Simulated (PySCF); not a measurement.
# IrCl4−: ligand-field states

Aim: compute the ligand-field states of IrCl4−.

Computed with PySCF 2.14.0 and routines of our own; the level stands in each step. Atoms count from 0.

## 1. The system as given

5 atoms, charge -1, states of the metal's open shell are computed; geometry from: model geometry, bond lengths from ionic radii.

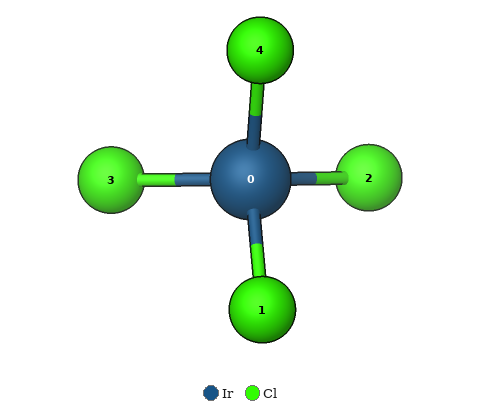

The starting geometry (iridium blue, chlorine green); sticks join atoms by distance alone.

## 2. Ligand-field states: state-averaged CASSCF in water

Job settings and geometry (Å):

```
{"job": {"kind": "lf", "basis": {"metal": "x2c-TZVPall", "ligand": "x2c-SVPall"}, "nevpt": true, "solvent": "water"}, "charge": -1, "metal": "Ir", "open_shell": "d6"}
Ir     0.000000     0.000000     0.000000
Cl     1.310585     1.310585     1.310585
Cl    -1.310585    -1.310585     1.310585
Cl    -1.310585     1.310585    -1.310585
Cl     1.310585    -1.310585    -1.310585
```

Level: state-averaged CASSCF of the metal d shell, SC-NEVPT2 on the averaged canonical orbitals, state-interaction spin-orbit coupling.

Launch:

```sh
$ OMP_NUM_THREADS=1 python lf_run.py task.json out
```

The driver reads the jobs from task.json and runs them one after another.

Output:

```text
basis functions 153, electrons 146, active (6e, 5o)
stage 1: DIIS on the effective Fock matrix, level shift 0.30
cycle   1  E = -19665.2278600833  dE = -1.967e+04  max|g| = 2.038e+00
cycle   2  E = -19667.0443943582  dE = -1.817e+00  max|g| = 1.197e+00
cycle   3  E = -19668.9153753656  dE = -1.871e+00  max|g| = 1.088e+00
cycle   4  E = -19669.6834987389  dE = -7.681e-01  max|g| = 1.967e-01
cycle   5  E = -19669.7542057364  dE = -7.071e-02  max|g| = 6.234e-02
cycle   6  E = -19669.7590008782  dE = -4.795e-03  max|g| = 3.026e-02
cycle   7  E = -19669.7605482456  dE = -1.547e-03  max|g| = 1.079e-02
cycle   8  E = -19669.7609192106  dE = -3.710e-04  max|g| = 5.977e-03
cycle   9  E = -19669.7610035520  dE = -8.434e-05  max|g| = 4.538e-03
cycle  10  E = -19669.7610337681  dE = -3.022e-05  max|g| = 2.631e-03
cycle  11  E = -19669.7610464847  dE = -1.272e-05  max|g| = 1.276e-03
cycle  12  E = -19669.7610508360  dE = -4.351e-06  max|g| = 7.438e-04
cycle  13  E = -19669.7610517779  dE = -9.419e-07  max|g| = 5.638e-04
cycle  14  E = -19669.7610522127  dE = -4.348e-07  max|g| = 3.835e-04
cycle  15  E = -19669.7610524132  dE = -2.005e-07  max|g| = 2.681e-04
cycle  16  E = -19669.7610524911  dE = -7.789e-08  max|g| = 1.987e-04
cycle  17  E = -19669.7610525334  dE = -4.238e-08  max|g| = 1.586e-04
cycle  18  E = -19669.7610525571  dE = -2.370e-08  max|g| = 1.266e-04
cycle  19  E = -19669.7610525701  dE = -1.299e-08  max|g| = 9.956e-05
cycle  20  E = -19669.7610525780  dE = -7.862e-09  max|g| = 8.202e-05
cycle  21  E = -19669.7610525832  dE = -5.177e-09  max|g| = 6.611e-05
cycle  22  E = -19669.7610525864  dE = -3.194e-09  max|g| = 5.024e-05
cycle  23  E = -19669.7610525884  dE = -1.997e-09  max|g| = 4.010e-05
cycle  24  E = -19669.7610525895  dE = -1.128e-09  max|g| = 4.157e-05
cycle  25  E = -19669.7610525903  dE = -8.004e-10  max|g| = 3.643e-05
cycle  26  E = -19669.7610525908  dE = -4.839e-10  max|g| = 3.392e-05
cycle  27  E = -19669.7610525912  dE = -4.547e-10  max|g| = 3.074e-05
cycle  28  E = -19669.7610525917  dE = -4.875e-10  max|g| = 2.688e-05
cycle  29  E = -19669.7610525922  dE = -4.402e-10  max|g| = 2.270e-05
cycle  30  E = -19669.7610525925  dE = -3.638e-10  max|g| = 1.850e-05
cycle  31  E = -19669.7610525928  dE = -2.437e-10  max|g| = 1.511e-05
cycle  32  E = -19669.7610525929  dE = -1.564e-10  max|g| = 1.238e-05
cycle  33  E = -19669.7610525930  dE = -9.823e-11  max|g| = 1.037e-05
cycle  34  E = -19669.7610525931  dE = -6.548e-11  max|g| = 8.725e-06
converged average energy = -19669.7610525931

 mult deg   label        CASSCF/cm-1   NEVPT2/cm-1
   5   2   5E                  0.0           0.0
   3   3   3T1              3756.0         110.0
   1   2   1E               9263.9        5097.7
   1   3   1T2             10643.9        6108.2
   3   3   3T1             11638.5        9757.0
   3   3   3T2             12326.2       10376.3
   5   3   5T2              9472.4       10740.0
   1   1   1A1             15377.2       10936.8
   3   2   3E              12413.8       11115.5
   3   1   3A1             15384.0       12629.6
   3   1   3A2             15532.9       13051.9
   3   2   3E              17544.5       14987.0
   1   3   1T2             17382.8       15105.6
   1   3   1T1             19273.1       16727.1
   1   1   1A2             19016.4       16852.9
   3   3   3T1             19710.3       17759.9
   3   3   3T2             20912.8       18738.6
   1   2   1E              22482.6       18836.7
   3   2   3E              23746.3       21589.5
   3   3   3T2             23781.5       21917.8
   3   3   3T1             23230.6       22653.7
   1   3   1T1             28363.5       24173.6
   1   1   1A1             30484.1       24930.4
   1   3   1T2             29678.9       24986.5
   3   3   3T2             26779.2       25727.2
   1   2   1E              28243.4       26892.4
   1   1   1A1             28977.5       26996.4
   3   3   3T1             29196.7       27157.2
   1   3   1T2             27890.2       27212.3
   1   1   1A2             33824.1       30337.1
   1   3   1T2             35709.5       32553.1
   3   1   3A2             38335.0       32698.6
   1   3   1T1             36293.3       33451.6
   3   3   3T1             37087.9       33678.4
   1   2   1E              42117.0       36829.4
   3   3   3T1             42405.8       37981.0
   3   3   3T2             43658.2       40112.9
   1   3   1T1             43350.8       40455.7
   1   3   1T2             50347.4       44350.8
   1   2   1E              54938.1       45700.8
   1   3   1T2             55085.9       47469.0
   1   1   1A1             50504.0       48155.7
   1   1   1A1             70436.3       58743.7

spin-orbit levels / cm-1
      0.00  x2  3T1 0.48 5E 0.38 3T1 0.04
     39.96  x1  5E 0.49 3T1 0.38 1A1 0.04
    548.32  x3  5E 0.49 3T1 0.38 5T2 0.04
    667.09  x3  3T1 0.52 5E 0.27 3T2 0.05
   5073.45  x1  5E 0.95
   5727.52  x2  1E 0.43 3T2 0.20 5T2 0.12
   6249.12  x3  5E 0.50 1T2 0.23 3T1 0.09
   6646.05  x3  3T1 0.22 1T2 0.16 3T1 0.15
   7707.27  x2  5E 0.45 3T1 0.32 3T2 0.09
   7967.69  x1  3T1 0.39 5E 0.38 1A1 0.10
   8042.82  x3  3T1 0.43 5E 0.39 3T1 0.07
  11783.43  x3  5T2 0.45 3T1 0.20 3T2 0.10
  11861.35  x1  3T1 0.39 5T2 0.25 1A1 0.22
  12248.61  x3  5T2 0.52 3T2 0.32 3T1 0.04
  13032.57  x2  3T1 0.47 5T2 0.26 1E 0.16
  13550.55  x3  5T2 0.44 3T1 0.40 3T2 0.05
  13880.64  x3  3T1 0.24 5T2 0.22 1T2 0.21
  14450.01  x1  3T2 0.92 1A2 0.04
  14540.37  x2  3T1 0.28 5T2 0.19 1E 0.18
  15314.58  x3  3E 0.81 3T2 0.06
  15965.76  x3  3E 0.54 5T2 0.12 1T2 0.10
  16013.63  x3  3T2 0.27 5T2 0.26 3E 0.15
  16266.52  x3  3A1 0.54 3T1 0.18 3T1 0.08
  16387.60  x1  1A1 0.31 3T1 0.24 5T2 0.16
  17007.06  x3  3T2 0.25 3E 0.19 3A2 0.18
  17060.55  x3  3E 0.29 3T2 0.16 5T2 0.13
```

Wall time 22 s (1 thread of Intel Xeon 6975P-C, shared host); peak memory 0.42 GiB.

Warnings kept with the result: strongly covalent, metal-shell active space is small for this complex.

Key values:

| quantity | value |
| --- | --- |
| spin-orbit constant ζ | 3142 cm⁻¹ |

Powder susceptibility:

| T (K) | χT (cm³ K/mol) | μ(eff) |
| --- | --- | --- |
| 2 | 0.011 | 0.29 |
| 5 | 0.026 | 0.46 |
| 10 | 0.053 | 0.65 |
| 20 | 0.107 | 0.92 |
| 30 | 0.163 | 1.14 |
| 50 | 0.280 | 1.50 |
| 75 | 0.430 | 1.85 |
| 100 | 0.581 | 2.15 |
| 150 | 0.878 | 2.65 |
| 200 | 1.151 | 3.03 |
| 250 | 1.382 | 3.33 |
| 300 | 1.566 | 3.54 |

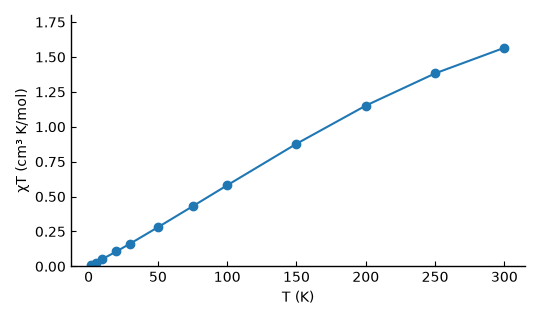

χT against temperature.

## 3. Ligand-field states: state-averaged CASSCF (bond length × 0.92) in water

Job settings and geometry (Å):

```
{"job": {"kind": "lf", "basis": {"metal": "x2c-TZVPall", "ligand": "x2c-SVPall"}, "nevpt": true, "solvent": "water", "reuse": true}, "charge": -1, "metal": "Ir", "open_shell": "d6"}
Ir     0.000000     0.000000     0.000000
Cl     1.205738     1.205738     1.205739
Cl    -1.205738    -1.205738     1.205739
Cl    -1.205738     1.205738    -1.205739
Cl     1.205738    -1.205738    -1.205739
```

Method: state-averaged CASSCF of the metal d shell, SC-NEVPT2 on the averaged canonical orbitals, state-interaction spin-orbit coupling.

Output:

```text
basis functions 153, electrons 146, active (6e, 5o)
start from the orbitals of the previous structure
stage 1: DIIS on the effective Fock matrix, level shift 0.30
cycle   1  E = -19665.9646635972  dE = -1.967e+04  max|g| = 4.699e+01
cycle   2  E = -19669.4753593509  dE = -3.511e+00  max|g| = 4.977e-01
cycle   3  E = -19669.5875420351  dE = -1.122e-01  max|g| = 1.878e-01
cycle   4  E = -19669.6299491047  dE = -4.241e-02  max|g| = 4.010e-02
cycle   5  E = -19669.6323149442  dE = -2.366e-03  max|g| = 2.708e-02
cycle   6  E = -19669.6336211430  dE = -1.306e-03  max|g| = 1.481e-02
cycle   7  E = -19669.6338550029  dE = -2.339e-04  max|g| = 8.748e-03
cycle   8  E = -19669.6339241555  dE = -6.915e-05  max|g| = 4.955e-03
cycle   9  E = -19669.6339443442  dE = -2.019e-05  max|g| = 2.605e-03
cycle  10  E = -19669.6339497053  dE = -5.361e-06  max|g| = 1.342e-03
cycle  11  E = -19669.6339507876  dE = -1.082e-06  max|g| = 6.727e-04
cycle  12  E = -19669.6339510148  dE = -2.271e-07  max|g| = 3.307e-04
cycle  13  E = -19669.6339510618  dE = -4.699e-08  max|g| = 1.613e-04
cycle  14  E = -19669.6339510729  dE = -1.111e-08  max|g| = 7.784e-05
cycle  15  E = -19669.6339510754  dE = -2.517e-09  max|g| = 3.717e-05
cycle  16  E = -19669.6339510760  dE = -5.857e-10  max|g| = 1.766e-05
cycle  17  E = -19669.6339510761  dE = -1.382e-10  max|g| = 8.336e-06
converged average energy = -19669.6339510761

 mult deg   label        CASSCF/cm-1   NEVPT2/cm-1
   3   3   3T1                 0.0           0.0
   1   2   1E               4287.5        3684.2
   5   2   5E               1015.8        4055.8
   1   3   1T2              6514.2        5419.3
   1   1   1A1             11467.5        9994.3
   3   3   3T1             10868.4       12067.3
   3   3   3T2             11696.9       12664.4
   3   2   3E              12064.1       13535.3
   3   1   3A1             14828.8       14985.3
   3   1   3A2             15611.4       15760.1
   1   3   1T2             16019.4       16568.0
   3   2   3E              17457.7       17217.3
   5   3   5T2             13987.9       17322.2
   1   3   1T1             18285.4       18318.5
   1   1   1A2             18033.3       18547.3
   3   3   3T2             20071.3       19344.1
   3   3   3T1             19752.1       19586.3
   1   2   1E              21451.1       20539.3
   1   3   1T1             26194.6       24387.6
   1   1   1A1             27957.8       24906.2
   1   3   1T2             27978.7       25654.7
   3   2   3E              25680.5       26059.2
   3   3   3T2             26051.2       27376.7
   3   3   3T1             25904.7       27455.2
   3   3   3T2             29616.7       30299.6
   3   3   3T1             31706.9       30823.7
   1   2   1E              30110.3       30879.8
   1   3   1T2             30296.9       31287.9
   1   1   1A1             30811.5       31345.4
   1   1   1A2             34478.1       33426.7
   3   1   3A2             38872.6       35582.1
   1   3   1T1             38057.1       36400.0
   1   3   1T2             37851.6       36428.4
   3   3   3T1             38965.6       37660.2
   1   2   1E              41851.8       38924.1
   3   3   3T1             45314.8       43688.2
   1   3   1T2             50339.2       44975.3
   3   3   3T2             47811.6       45930.7
   1   2   1E              52691.8       46127.7
   1   3   1T1             47453.4       46885.5
   1   1   1A1             54898.0       51071.5
   1   3   1T2             57324.3       52904.0
   1   1   1A1             70978.7       63725.6

spin-orbit levels / cm-1
      0.00  x1  3T1 0.72 5E 0.18
      0.01  x1  3T1 0.72 5E 0.18
    165.99  x1  3T1 0.61 5E 0.28 1A1 0.05
    391.23  x1  3T1 0.76 5E 0.10 1T2 0.04
    391.24  x2  3T1 0.76 5E 0.10 1T2 0.04
    565.10  x1  3T1 0.65 5E 0.26
    565.12  x2  3T1 0.65 5E 0.26
   4316.87  x1  1E 0.74 3T2 0.17 3T1 0.04
   4316.90  x1  1E 0.74 3T2 0.17 3T1 0.04
   5792.02  x2  1T2 0.65 3T1 0.12 3A2 0.06
   5792.05  x1  1T2 0.65 3T1 0.12 3A2 0.06
   7099.47  x1  5E 0.97
   7617.17  x3  5E 0.83 3T1 0.12
   8124.24  x2  5E 0.74 3T1 0.19 5T2 0.03
   8394.21  x3  5E 0.67 3T1 0.24 5T2 0.03
   8415.75  x1  5E 0.62 3T1 0.21 1A1 0.08
  11128.55  x1  1A1 0.55 3T1 0.24 3T1 0.10
  13913.70  x1  3T1 0.46 3T2 0.23 5T2 0.14
  13913.72  x2  3T1 0.46 3T2 0.23 5T2 0.14
  14165.66  x2  3T1 0.79 5T2 0.09 1E 0.04
  14330.75  x1  3T2 0.59 5T2 0.27 3T1 0.05
  14330.77  x2  3T2 0.59 5T2 0.27 3T1 0.05
  14813.08  x2  3T1 0.23 3T2 0.22 5T2 0.19
  14813.10  x1  3T1 0.23 3T2 0.22 5T2 0.19
  14821.72  x2  3T1 0.69 5T2 0.14 3T2 0.09
  14821.74  x1  3T1 0.69 5T2 0.14 3T2 0.09
  15078.58  x1  3T2 0.95
  15214.41  x2  3T2 0.45 5T2 0.16 1E 0.16
  16045.66  x1  3T1 0.44 5T2 0.13 3T1 0.13
  16080.08  x3  3E 0.88
```

Run time: 12 s. Hardware: 1 thread of Intel Xeon 6975P-C, shared host; peak memory 0.43 GiB.

Warnings kept with the result: strongly covalent, metal-shell active space is small for this complex.

Key values:

| quantity | value |
| --- | --- |
| spin-orbit constant ζ | 2737 cm⁻¹ |

Powder susceptibility:

| T (K) | χT (cm³ K/mol) | μ(eff) |
| --- | --- | --- |
| 2 | 0.010 | 0.29 |
| 20 | 0.103 | 0.91 |
| 100 | 0.516 | 2.03 |
| 300 | 1.197 | 3.09 |

## 4. Ligand-field states: state-averaged CASSCF (bond length × 0.96) in water

Job settings and geometry (Å):

```
{"job": {"kind": "lf", "basis": {"metal": "x2c-TZVPall", "ligand": "x2c-SVPall"}, "nevpt": true, "solvent": "water", "reuse": true}, "charge": -1, "metal": "Ir", "open_shell": "d6"}
Ir     0.000000     0.000000     0.000000
Cl     1.258162     1.258162     1.258162
Cl    -1.258162    -1.258162     1.258162
Cl    -1.258162     1.258162    -1.258162
Cl     1.258162    -1.258162    -1.258162
```

With the program's defaults for keys left out, this is: state-averaged CASSCF of the metal d shell, SC-NEVPT2 on the averaged canonical orbitals, state-interaction spin-orbit coupling.

Output:

```text
basis functions 153, electrons 146, active (6e, 5o)
start from the orbitals of the previous structure
stage 1: DIIS on the effective Fock matrix, level shift 0.30
cycle   1  E = -19668.5166468039  dE = -1.967e+04  max|g| = 2.627e+01
cycle   2  E = -19669.6771226552  dE = -1.160e+00  max|g| = 2.183e-01
cycle   3  E = -19669.7110531491  dE = -3.393e-02  max|g| = 4.208e-02
cycle   4  E = -19669.7141003956  dE = -3.047e-03  max|g| = 3.313e-02
cycle   5  E = -19669.7154846400  dE = -1.384e-03  max|g| = 1.419e-02
cycle   6  E = -19669.7157038137  dE = -2.192e-04  max|g| = 7.992e-03
cycle   7  E = -19669.7157754016  dE = -7.159e-05  max|g| = 5.015e-03
cycle   8  E = -19669.7158013691  dE = -2.597e-05  max|g| = 2.918e-03
cycle   9  E = -19669.7158072634  dE = -5.894e-06  max|g| = 1.576e-03
cycle  10  E = -19669.7158090298  dE = -1.766e-06  max|g| = 8.153e-04
cycle  11  E = -19669.7158093855  dE = -3.557e-07  max|g| = 4.076e-04
cycle  12  E = -19669.7158094610  dE = -7.544e-08  max|g| = 2.030e-04
cycle  13  E = -19669.7158094773  dE = -1.629e-08  max|g| = 1.000e-04
cycle  14  E = -19669.7158094809  dE = -3.649e-09  max|g| = 4.886e-05
cycle  15  E = -19669.7158094818  dE = -8.949e-10  max|g| = 2.350e-05
cycle  16  E = -19669.7158094820  dE = -1.928e-10  max|g| = 1.127e-05
cycle  17  E = -19669.7158094820  dE = -4.729e-11  max|g| = 5.374e-06
converged average energy = -19669.7158094820

 mult deg   label        CASSCF/cm-1   NEVPT2/cm-1
   3   3   3T1                 0.0           0.0
   5   2   5E              -1550.2        1829.2
   1   2   1E               4955.1        4372.5
   1   3   1T2              6735.8        5742.9
   1   1   1A1             11665.5       10512.2
   3   3   3T1              9260.0       10772.8
   3   3   3T2             10011.6       11375.3
   3   2   3E              10233.5       12191.8
   3   1   3A1             13128.0       13676.5
   5   3   5T2              9538.4       13750.6
   3   1   3A2             13566.6       14275.3
   1   3   1T2             14725.2       15727.3
   3   2   3E              15493.3       15966.8
   1   3   1T1             16789.3       17409.2
   1   1   1A2             16571.5       17601.8
   3   3   3T1             17869.7       18648.9
   3   3   3T2             18747.7       18823.3
   1   2   1E              19975.1       19585.8
   3   2   3E              22555.8       23604.7
   1   3   1T1             25407.6       24228.1
   3   3   3T2             22615.7       24560.5
   1   1   1A1             27116.3       24828.8
   3   3   3T1             22428.2       24840.8
   1   3   1T2             26878.0       26822.5
   1   3   1T2             27029.2       27518.5
   3   3   3T2             26051.8       27815.8
   1   2   1E              27064.5       28688.5
   3   3   3T1             28403.2       28718.2
   1   1   1A1             27904.1       28930.0
   1   1   1A2             32071.9       31701.3
   3   1   3A2             36539.0       33969.7
   1   3   1T2             34631.9       34312.4
   1   3   1T1             35189.3       34744.0
   3   3   3T1             35959.2       35744.6
   1   2   1E              39937.6       37727.1
   3   3   3T1             41414.1       40302.8
   3   3   3T2             43442.4       42743.5
   1   3   1T1             42987.4       43414.7
   1   3   1T2             48536.0       44547.6
   1   2   1E              51853.2       45830.4
   1   3   1T2             53709.0       49936.1
   1   1   1A1             50943.5       50081.9
   1   1   1A1             68075.2       60393.4

spin-orbit levels / cm-1
      0.00  x2  3T1 0.60 5E 0.28 3T1 0.03
    140.56  x1  3T1 0.48 5E 0.39 1A1 0.05
    538.64  x3  3T1 0.65 5E 0.18 1T2 0.05
    620.45  x3  3T1 0.51 5E 0.38
   5167.71  x2  1E 0.60 3T2 0.21 5T2 0.05
   5901.23  x1  5E 0.96
   6202.07  x3  1T2 0.51 3T1 0.14 5E 0.11
   6816.87  x3  5E 0.63 3T1 0.22 5T2 0.06
   7629.72  x2  5E 0.60 3T1 0.28 1E 0.03
   7980.62  x1  5E 0.50 3T1 0.30 1A1 0.09
   7984.16  x3  5E 0.52 3T1 0.35 3T1 0.04
  11746.13  x1  1A1 0.38 3T1 0.35 5T2 0.12
  12835.17  x3  5T2 0.32 3T1 0.27 3T2 0.19
  13265.69  x3  3T2 0.44 5T2 0.40 3T1 0.04
  13495.83  x2  3T1 0.63 5T2 0.18 1E 0.09
  14189.76  x3  3T1 0.30 5T2 0.21 1T2 0.19
  14212.13  x3  3T1 0.56 5T2 0.27 3T2 0.08
  14620.18  x1  3T2 0.94 1A2 0.03
  14770.95  x2  3T2 0.27 5T2 0.19 1E 0.18
  15567.62  x3  3E 0.84 3T2 0.04
  16105.13  x3  3E 0.61 1T2 0.09 3T2 0.07
  16147.82  x1  1A1 0.22 3T1 0.20 3T1 0.20
  16496.65  x3  3T2 0.34 3A2 0.18 5T2 0.17
  16621.36  x3  3A1 0.65 3T1 0.14 3T1 0.04
  17406.52  x3  3E 0.33 5T2 0.24 3A2 0.11
  17574.39  x3  3E 0.40 5T2 0.19 3T2 0.11
```

Wall time 12 s (1 thread of Intel Xeon 6975P-C, shared host); peak memory 0.43 GiB.

Warnings kept with the result: strongly covalent, metal-shell active space is small for this complex.

Key values:

| quantity | value |
| --- | --- |
| spin-orbit constant ζ | 2962 cm⁻¹ |

Powder susceptibility:

| T (K) | χT (cm³ K/mol) | μ(eff) |
| --- | --- | --- |
| 2 | 0.009 | 0.27 |
| 20 | 0.093 | 0.86 |
| 100 | 0.480 | 1.96 |
| 300 | 1.302 | 3.23 |

[end of part 1 of 2]
